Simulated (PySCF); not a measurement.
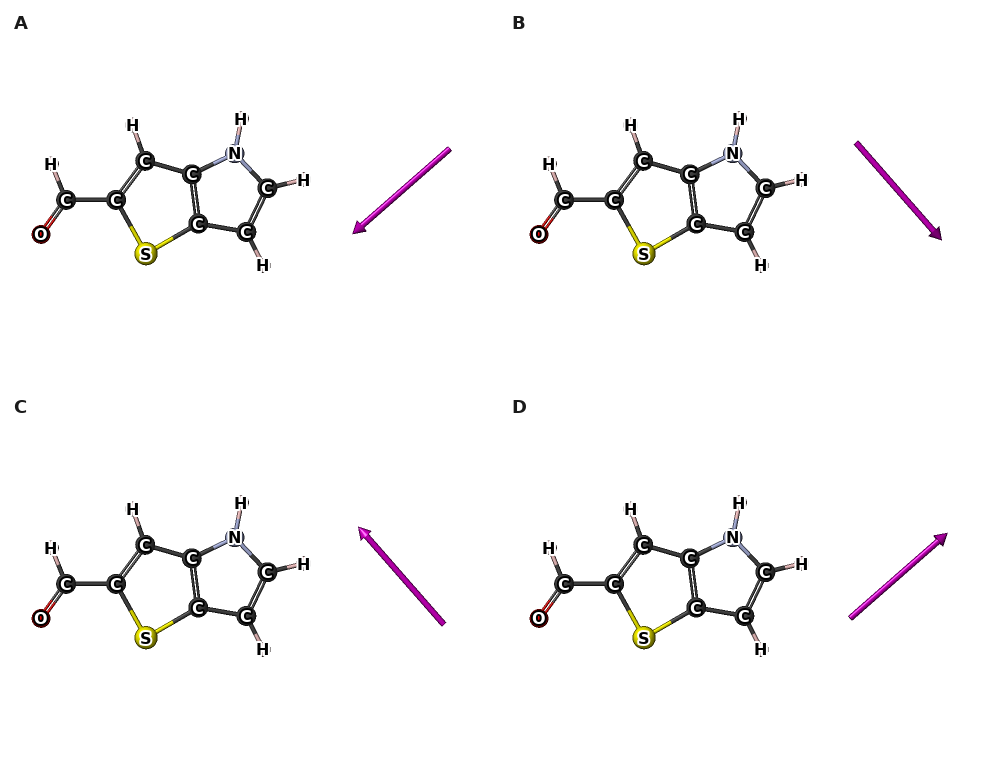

The same molecule four times, each with an arrow. The computed structure is the end point of a GFN2-xTB optimisation. No frequency run is at hand to confirm it as a minimum. Method: PBE0/pcSseg-1, gas phase (PySCF 2.14.0).

Question: Which arrow points along the dipole moment, from the negative to the positive end?

Answer: D. The dipole moment is 6.62 D.

Cost: the PBE0/pcSseg-1 NMR shielding run behind this (15 atoms in its input) needed 36 s of wall time on one thread (processor not recorded).
